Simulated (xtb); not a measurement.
**GFN2-xTB run of CH7BGaNO (SMILES B[N]([GaH2])CO)**

Aim: the energy change on altering one bond length of CH7BGaNO at GFN2-xTB, from 2 runs. 

The results are computed with xtb 6.7.1.

18 further runs of the same task are left out: 18 set aside as unsound or not needed.

## Step 1: The system as given

CH7BGaNO has 12 atoms, charge 0, and is taken as a singlet. As SMILES, `B[N]([GaH2])CO`. The shape comes from GFN2-xTB, which is rough for such elements, and wasn't checked as a minimum. This is one conformer, not always the lowest.

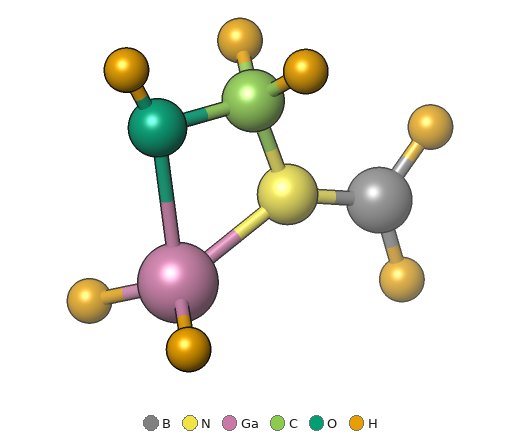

The structure, seen from a chosen angle (boron grey, nitrogen yellow, gallium pink, carbon green, oxygen teal, hydrogen amber).

## Step 2: Energy and forces at GFN2-xTB

start.xyz

```xyz
12
start
B     -1.62165     1.07903     0.19041
N     -0.46726     0.34562    -0.06924
Ga     0.67827    -0.03884    -1.55055
C      0.19316    -0.40647     0.96086
O      1.32244    -0.99689     0.28373
H     -2.07882     1.09322     1.27500
H     -2.09947     1.66612    -0.70497
H      0.30364    -1.20175    -2.51371
H      1.80537     0.96894    -1.91680
H     -0.44181    -1.20321     1.37649
H      0.55131     0.22837     1.78513
H      1.85483    -1.53415     0.88366
```

Started as:

```
$ xtb start.xyz --grad -P 1 | tee out.txt
```

What it wrote:

```text
* xtb version 6.7.1
[...]
          :  # basis functions                  33          :
[...]
          :  # electrons                        28          :
[...]
          :  Hamiltonian                  GFN2-xTB          :
[...]
          :  net charge                          0          :
          :  unpaired electrons                  0          :
[...]
   *** convergence criteria satisfied after 12 iterations ***
[...]
         ::                     SUMMARY                     ::
         :::::::::::::::::::::::::::::::::::::::::::::::::::::
         :: total energy             -15.159203540731 Eh    ::
         :: gradient norm              0.000271378341 Eh/a0 ::
         :: HOMO-LUMO gap              5.548049731990 eV    ::
         ::.................................................::
         :: SCC energy               -15.280539747207 Eh    ::
         :: -> isotropic ES            0.065345237912 Eh    ::
         :: -> anisotropic ES          0.010183148811 Eh    ::
         :: -> anisotropic XC          0.003774640984 Eh    ::
         :: -> dispersion             -0.007216470207 Eh    ::
         :: repulsion energy           0.121336206476 Eh    ::
         :: add. restraining           0.000000000000 Eh    ::
         :: total charge              -0.000000000000 e     ::
         :::::::::::::::::::::::::::::::::::::::::::::::::::::
[...]
        14        2.0000           -0.3881635             -10.5625 (HOMO)
        15                         -0.1842764              -5.0144 (LUMO)
[...]
     #   Z          covCN         q      C6AA      α(0)
     1   5 B        2.732     0.250    17.657     7.038
     2   7 N        2.552    -0.274    27.109     7.733
     3  31 Ga       3.513     0.158   214.727    32.862
     4   6 C        3.916     0.158    18.003     6.030
     5   8 O        2.242    -0.326    19.425     5.953
     6   1 H        0.937    -0.132     6.815     4.081
     7   1 H        0.938    -0.113     6.022     3.837
     8   1 H        0.904    -0.058     4.300     3.244
     9   1 H        0.904    -0.058     4.295     3.242
    10   1 H        0.923     0.038     2.481     2.463
    11   1 H        0.923     0.038     2.482     2.464
    12   1 H        0.805     0.319     0.665     1.281
[...]
     #   Z sym  total        # sym  WBO       # sym  WBO       # sym  WBO
 ---------------------------------------------------------------------------
     1   5 B    3.401 --     2 N    1.388     6 H    0.962     7 H    0.952
     2   7 N    3.433 --     1 B    1.388     4 C    1.035     3 Ga   0.818
     3  31 Ga   2.977 --     2 N    0.818     9 H    0.794     8 H    0.794
                             5 O    0.449
     4   6 C    3.923 --     2 N    1.035    10 H    0.966    11 H    0.966
                             5 O    0.915
     5   8 O    2.303 --     4 C    0.915    12 H    0.866     3 Ga   0.449
     6   1 H    0.983 --     1 B    0.962
     7   1 H    0.987 --     1 B    0.952
     8   1 H    0.997 --     3 Ga   0.794     9 H    0.118
     9   1 H    0.997 --     3 Ga   0.794     8 H    0.118
    10   1 H    0.999 --     4 C    0.966
    11   1 H    0.999 --     4 C    0.966
[...]
molecular dipole:
                 x           y           z       tot (Debye)
 q only:        0.780      -0.783       0.851
   full:        0.878      -0.960       1.238       4.565
molecular quadrupole (traceless):
[...]
          | TOTAL ENERGY              -15.159203540731 Eh   |
          | GRADIENT NORM               0.000271378341 Eh/α |
          | HOMO-LUMO GAP               5.548049731990 eV   |
           -------------------------------------------------
[...]
```

Standard error:

```text
normal termination of xtb
```

Run time: 0.043 s. Hardware: 1 thread of Intel Xeon Platinum 8488C (Sapphire Rapids), shared host.

## Step 3: The distorted shape

.CHRG

```
0
```

.UHF

```
0
```

struc.tmol

```
$coord
     -4.768391283695      0.515539963511      0.913508726453  b
     -2.586910342688     -0.870404073550      0.422841338194  n
     -0.422172375146     -1.596928179424     -2.376428867475  ga
     -1.338897415463     -2.291648194620      2.369448219171  c
      0.795132502554     -3.407380293122      1.089857968403  o
     -5.632317376090      0.542355177220      2.963086783961  h
     -5.671340220564      1.624979274018     -0.778514251014  h
     -1.130120473214     -3.794509587013     -4.196537481670  h
      3.411654853616      1.831031231195     -3.622227035683  h
     -2.538816812817     -3.797268587155      3.154875088349  h
     -0.662092003928     -1.091974461663      3.927092771916  h
      1.801203794044     -4.422654550838      2.223561362350  h
$end
```

Started as:

```
$ xtb struc.tmol --json --grad --gfn2 -P 1 > run.log 2> xtb.err
```

What it wrote, cut to the lines that bear on the results:

```text
* xtb version 6.7.1
[...]
          :  # basis functions                  33          :
[...]
          :  # electrons                        28          :
[...]
          :  Hamiltonian                  GFN2-xTB          :
[...]
          :  net charge                          0          :
          :  unpaired electrons                  0          :
[...]
   *** convergence criteria satisfied after 13 iterations ***
[...]
         ::                     SUMMARY                     ::
         :::::::::::::::::::::::::::::::::::::::::::::::::::::
         :: total energy             -15.087044721520 Eh    ::
         :: gradient norm              0.052281876608 Eh/a0 ::
         :: HOMO-LUMO gap              1.737092487273 eV    ::
         ::.................................................::
         :: SCC energy               -15.204236051833 Eh    ::
         :: -> isotropic ES            0.064079462455 Eh    ::
         :: -> anisotropic ES          0.012428469173 Eh    ::
         :: -> anisotropic XC          0.005463200361 Eh    ::
         :: -> dispersion             -0.007395409487 Eh    ::
         :: repulsion energy           0.117191330313 Eh    ::
         :: add. restraining           0.000000000000 Eh    ::
         :: total charge               0.000000000000 e     ::
         :::::::::::::::::::::::::::::::::::::::::::::::::::::
[...]
        14        2.0000           -0.3537758              -9.6267 (HOMO)
        15                         -0.2899389              -7.8896 (LUMO)
[...]
molecular dipole:
                 x           y           z       tot (Debye)
 q only:        0.007      -1.411       1.091
   full:       -0.081      -1.789       1.513       5.960
molecular quadrupole (traceless):
[...]
          | TOTAL ENERGY              -15.087044721520 Eh   |
          | GRADIENT NORM               0.052281876608 Eh/α |
          | HOMO-LUMO GAP               1.737092487273 eV   |
           -------------------------------------------------
[...]
```

Standard error:

```text
normal termination of xtb
```

Run time: 0.048 s. Hardware: 1 thread of Intel Xeon Platinum 8488C (Sapphire Rapids), shared host.

## Step 4: Outcome

At GFN2-xTB:

| quantity | value |
| --- | --- |
| first shape: total energy | -15.15920 Eh |
| first shape: dipole moment | 4.57 D |
| first shape: HOMO energy | -10.56 eV |
| first shape: LUMO energy | -5.01 eV |
| first shape: HOMO–LUMO gap | 5.55 eV |
| first shape: dispersion energy | -18.95 kJ/mol |
| first shape: largest force on an atom | 0.006 eV/Å |
| first shape: mean polarisability (D4 model) | 80.2 bohr³ |
| distorted shape: total energy | -15.08704 Eh |
| distorted shape: dipole moment | 5.96 D |
| distorted shape: HOMO energy | -9.63 eV |
| distorted shape: LUMO energy | -7.89 eV |
| distorted shape: HOMO–LUMO gap | 1.74 eV |
| distorted shape: dispersion energy | -19.42 kJ/mol |
| distorted shape: largest force on an atom | 1.893 eV/Å |
| distorted shape: mean polarisability (D4 model) | 85.6 bohr³ |
| energy change with the Ga3–H9 bond stretched from 1.556 to 2.800 Å | 1.964 eV |

In words: With the Ga3–H9 bond stretched from 1.556 to 2.800 Å the energy rises by 1.96 eV (189 kJ/mol). Mulliken charges (distorted shape) run from -0.33 on O5 to +0.32 on H12.
